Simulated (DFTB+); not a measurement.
## Run report: CH₇B₂ClSi, geometry relaxation (part 1 of 2)

The run: geometry relaxation of CH₇B₂ClSi. Method and program: GFN1-xTB, R-SCC, dispersion built in (DFTB+ 25.1).

The geometry comes from this level: GFN2-xTB.

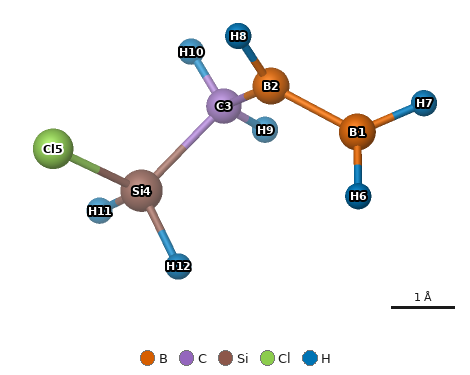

Fig. 1: The structure as given in the input (ball-and-stick view, seen at a tilt; atoms are numbered from 1 in the order of the input).

## The input (dftb_in.hsd)
```
Geometry {
  TypeNames {
    "B" "C" "Si" "Cl" "H"
  }
  TypesAndCoordinates [Angstrom] {
    1 -1.483880 -1.210860 1.100800
    1 -0.750420 0.216880 0.847840
    2 0.771050 0.356410 0.476070
    3 0.964110 0.396880 -1.421710
    4 0.057190 2.027210 -2.187520
    5 -1.934720 -1.855400 0.228590
    5 -1.626600 -1.674580 2.170270
    5 -1.350670 1.230530 0.902290
    5 1.381710 -0.472180 0.834490
    5 1.212140 1.276570 0.863180
    5 2.387080 0.489320 -1.758540
    5 0.373020 -0.780770 -2.055760
  }
}
Driver = GeometryOptimisation {
  Optimiser = Rational {}
  MaxSteps = 200
  Convergence {
    GradElem = 0.001
  }
  AppendGeometries = Yes
}
Hamiltonian = xTB {
  Method = "GFN1-xTB"
  SCCTolerance = 1e-08
}
Analysis {
  PrintForces = Yes
}
Options {
  WriteResultsTag = Yes
}
ParserOptions {
  ParserVersion = 14
}
```

Hardware: 1 thread of Intel Xeon (Granite Rapids), 160 GiB of memory available, shared host.

Launched with:
```bash
dftb+ > output.log
```

## Log
```
|  DFTB+ development version (commit: a23bfb2)

Reading input file 'dftb_in.hsd'
Parser version: 14

--------------------------------------------------------------------------------

Processed input in HSD format written to 'dftb_pin.hsd'

Starting initialization...
--------------------------------------------------------------------------------
OpenMP threads:              1
Chosen random seed:          486181141
Current stacksize:           unlimited
Mode:                        Geometry optimisation relaxation
Self consistent charges:     Yes
SCC-tolerance:                 0.100000E-07
Max. scc iterations:                    100
Shell resolved Hubbard:      Yes
Spin polarisation:           No
Nr. of up electrons:            14.000000
Nr. of down electrons:          14.000000
Periodic boundaries:         No
Electronic solver:           Relatively robust
Mixer:                       Broyden mixer
Mixing parameter:                  0.200000
Nr. of chrg. vec. in memory:            100
Max. SCC-cycles:                        100
Max. nr. of geometry steps:             200
tblite library version:      0.3.0
-> parametrization:          GFN1-xTB
-> repulsion:                Yes
-> dispersion:               Yes
-> halogen bonding:          Yes
-> electrostatics:           Yes
   -> isotropic:             Yes
   -> anisotropic:           No
   -> third-order:           Yes
Electronic temperature:              0.950045E-03 H      0.258520E-01 eV
Initial charges:             Set automatically (system chrg:   0.000E+00)
Included shells:             B:  s, p
                             C:  s, p
                            Si:  s, p, d
                            Cl:  s, p, d
                             H:  s, s2
Extra options:
                             Mulliken analysis
                             Force calculation
Force type                   original

--------------------------------------------------------------------------------

***  Geometry step: 0

 iSCC Total electronic   Diff electronic      SCC error
    1   -0.14965952E+02    0.00000000E+00    0.12526861E+01
    2   -0.14970289E+02   -0.14965952E+02    0.96014188E+00
    3   -0.14965436E+02   -0.43366813E-02    0.15039270E+00
    4   -0.14971793E+02    0.48524627E-02    0.76084920E-01
    5   -0.14973392E+02   -0.63566708E-02    0.24479779E-01
    6   -0.14973559E+02   -0.15991976E-02    0.60746814E-02
    7   -0.14973566E+02   -0.16722393E-03    0.35144664E-02
    8   -0.14973569E+02   -0.61845886E-05    0.49018767E-03
    9   -0.14973569E+02   -0.36670216E-05    0.10880930E-03
   10   -0.14973569E+02   -0.52715166E-07    0.11526807E-03
   11   -0.14973569E+02    0.20112889E-08    0.91687211E-05
   12   -0.14973569E+02   -0.30047573E-08    0.30859896E-05
   13   -0.14973569E+02   -0.19134916E-10    0.13868272E-05
   14   -0.14973569E+02   -0.16164847E-11    0.15585862E-05
   15   -0.14973569E+02    0.69277917E-13    0.21251266E-06
   16   -0.14973569E+02   -0.54889426E-12    0.79792703E-07
   17   -0.14973569E+02   -0.12434498E-13    0.40274397E-08

Total Energy:                      -14.8302362114 H         -403.5513 eV
Extrapolated to 0K:                -14.8302362114 H         -403.5513 eV
Total Mermin free energy:          -14.8302362114 H         -403.5513 eV
Force related energy:              -14.8302362114 H         -403.5513 eV

total energy  -1.4830236E+01 H       energy change -1.4830236E+01 H
gradient norm  2.9485167E-02 H/a0    max. gradient  1.3115367E-02 H/a0
step length    0.0000000E+00 a0      max. step      0.0000000E+00 a0

--------------------------------------------------------------------------------

***  Geometry step: 1

 iSCC Total electronic   Diff electronic      SCC error
    1   -0.14973154E+02    0.00000000E+00    0.53409735E-02
    2   -0.14973155E+02    0.41516317E-03    0.35767142E-02
    3   -0.14973156E+02   -0.10598731E-05    0.55112949E-03
    4   -0.14973156E+02   -0.87373216E-06    0.24809815E-03
    5   -0.14973156E+02   -0.20615861E-07    0.72106977E-04
    6   -0.14973156E+02   -0.66970269E-08    0.23334096E-04
    7   -0.14973156E+02   -0.56371086E-09    0.57857276E-05
    8   -0.14973156E+02   -0.50004445E-10    0.19902339E-05
    9   -0.14973156E+02   -0.74731332E-11    0.28069521E-06
   10   -0.14973156E+02   -0.21138646E-12    0.33473166E-07
   11   -0.14973156E+02   -0.12434498E-13    0.97333083E-08

Total Energy:                      -14.8308938373 H         -403.5692 eV
Extrapolated to 0K:                -14.8308938373 H         -403.5692 eV
Total Mermin free energy:          -14.8308938373 H         -403.5692 eV
Force related energy:              -14.8308938373 H         -403.5692 eV

total energy  -1.4830894E+01 H       energy change -6.5762590E-04 H
gradient norm  1.5968445E-02 H/a0    max. gradient  7.7584082E-03 H/a0
step length    2.9485167E-02 a0      max. step      1.3115367E-02 a0

--------------------------------------------------------------------------------

***  Geometry step: 2

 iSCC Total electronic   Diff electronic      SCC error
    1   -0.14972835E+02    0.00000000E+00    0.75795417E-02
    2   -0.14972837E+02    0.32157409E-03    0.50620651E-02
    3   -0.14972838E+02   -0.21790700E-05    0.88857508E-03
    4   -0.14972838E+02   -0.16742979E-05    0.33329527E-03
    5   -0.14972838E+02   -0.56941465E-07    0.88370257E-04
    6   -0.14972838E+02   -0.94532471E-08    0.28182050E-04
    7   -0.14972838E+02   -0.91270991E-09    0.97516947E-05
    8   -0.14972838E+02   -0.15015544E-09    0.16260731E-05
    9   -0.14972838E+02   -0.18109958E-10    0.35245820E-06
   10   -0.14972838E+02   -0.30553338E-12    0.32535966E-07
   11   -0.14972838E+02   -0.88817842E-14    0.16096587E-07
   12   -0.14972838E+02    0.17763568E-14    0.37476626E-08

Total Energy:                      -14.8312286685 H         -403.5783 eV
Extrapolated to 0K:                -14.8312286685 H         -403.5783 eV
Total Mermin free energy:          -14.8312286685 H         -403.5783 eV
Force related energy:              -14.8312286685 H         -403.5783 eV

total energy  -1.4831229E+01 H       energy change -3.3483119E-04 H
gradient norm  8.1817988E-03 H/a0    max. gradient  3.1836930E-03 H/a0
step length    3.6272247E-02 a0      max. step      1.7285412E-02 a0

--------------------------------------------------------------------------------

***  Geometry step: 3

 iSCC Total electronic   Diff electronic      SCC error
    1   -0.14972823E+02    0.00000000E+00    0.23915649E-02
    2   -0.14972823E+02    0.15542889E-04    0.16141700E-02
    3   -0.14972823E+02   -0.24636102E-06    0.30051723E-03
    4   -0.14972823E+02   -0.16460957E-06    0.90710456E-04
    5   -0.14972823E+02   -0.94036334E-08    0.27806212E-04
    6   -0.14972823E+02   -0.55749183E-09    0.54521109E-05
    7   -0.14972823E+02   -0.10828494E-09    0.25316654E-05
    8   -0.14972823E+02   -0.49631410E-11    0.37090739E-06
    9   -0.14972823E+02   -0.14015455E-11    0.35989846E-07
   10   -0.14972823E+02   -0.21316282E-13    0.54398575E-08

Total Energy:                      -14.8313058481 H         -403.5804 eV
Extrapolated to 0K:                -14.8313058481 H         -403.5804 eV
Total Mermin free energy:          -14.8313058481 H         -403.5804 eV
Force related energy:              -14.8313058481 H         -403.5804 eV

total energy  -1.4831306E+01 H       energy change -7.7179621E-05 H
gradient norm  7.3405272E-03 H/a0    max. gradient  3.0211793E-03 H/a0
step length    1.4090718E-02 a0      max. step      7.1859958E-03 a0

--------------------------------------------------------------------------------

***  Geometry step: 4

 iSCC Total electronic   Diff electronic      SCC error
    1   -0.14972716E+02    0.00000000E+00    0.37813761E-02
    2   -0.14972717E+02    0.10742100E-03    0.25703467E-02
    3   -0.14972717E+02   -0.66474616E-06    0.50488296E-03
    4   -0.14972717E+02   -0.38700453E-06    0.14326989E-03
    5   -0.14972717E+02   -0.33862413E-07    0.39396630E-04
    6   -0.14972717E+02   -0.20555753E-08    0.11436312E-04
    7   -0.14972717E+02   -0.23757352E-09    0.38557120E-05
    8   -0.14972717E+02   -0.36980197E-10    0.10437739E-05
    9   -0.14972717E+02   -0.44835247E-11    0.14865732E-06
   10   -0.14972717E+02   -0.15454305E-12    0.17573283E-07
   11   -0.14972717E+02   -0.35527137E-14    0.89953114E-08

Total Energy:                      -14.8314268204 H         -403.5837 eV
Extrapolated to 0K:                -14.8314268204 H         -403.5837 eV
Total Mermin free energy:          -14.8314268204 H         -403.5837 eV
Force related energy:              -14.8314268204 H         -403.5837 eV

total energy  -1.4831427E+01 H       energy change -1.2097230E-04 H
gradient norm  5.4094316E-03 H/a0    max. gradient  2.1388235E-03 H/a0
step length    3.3411719E-02 a0      max. step      1.4148418E-02 a0

--------------------------------------------------------------------------------

***  Geometry step: 5

 iSCC Total electronic   Diff electronic      SCC error
    1   -0.14972591E+02    0.00000000E+00    0.12210200E-02
    2   -0.14972591E+02    0.12643536E-03    0.84635324E-03
    3   -0.14972591E+02   -0.24064761E-07    0.22134386E-03
    4   -0.14972591E+02   -0.97244310E-08    0.53767920E-04
    5   -0.14972591E+02   -0.20436044E-08    0.13218917E-04
    6   -0.14972591E+02   -0.28291680E-09    0.27308692E-05
    7   -0.14972591E+02   -0.11718626E-10    0.12967877E-05
    8   -0.14972591E+02   -0.33573144E-12    0.32185230E-06
    9   -0.14972591E+02   -0.20961011E-12    0.30841147E-07
   10   -0.14972591E+02   -0.23092639E-13    0.66947416E-08

Total Energy:                      -14.8314646628 H         -403.5847 eV
Extrapolated to 0K:                -14.8314646628 H         -403.5847 eV
Total Mermin free energy:          -14.8314646628 H         -403.5847 eV
Force related energy:              -14.8314646628 H         -403.5847 eV

total energy  -1.4831465E+01 H       energy change -3.7842449E-05 H
gradient norm  4.4793729E-03 H/a0    max. gradient  1.6366997E-03 H/a0
step length    1.4610604E-02 a0      max. step      4.6758883E-03 a0

--------------------------------------------------------------------------------

***  Geometry step: 6

 iSCC Total electronic   Diff electronic      SCC error
    1   -0.14972413E+02    0.00000000E+00    0.11940095E-02
    2   -0.14972413E+02    0.17746755E-03    0.78567036E-03
    3   -0.14972413E+02   -0.11265703E-06    0.20981485E-03
    4   -0.14972413E+02   -0.65713849E-07    0.93605626E-04
    5   -0.14972413E+02   -0.47167905E-08    0.21662395E-04
    6   -0.14972413E+02   -0.23885960E-09    0.31743308E-05
    7   -0.14972413E+02   -0.10621015E-09    0.18220364E-05
    8   -0.14972413E+02   -0.16804336E-11    0.81839321E-06
    9   -0.14972413E+02   -0.27178260E-12    0.66491019E-07
   10   -0.14972413E+02   -0.33750780E-13    0.12143805E-07
   11   -0.14972413E+02    0.35527137E-14    0.26584104E-08

Total Energy:                      -14.8315009133 H         -403.5857 eV
Extrapolated to 0K:                -14.8315009133 H         -403.5857 eV
Total Mermin free energy:          -14.8315009133 H         -403.5857 eV
Force related energy:              -14.8315009133 H         -403.5857 eV
```

The DFTB+ run behind this (12 atoms in its input) took 0.16 s of wall time on one thread of Intel Xeon 6975P-C (Granite Rapids). The machine was shared with other jobs.
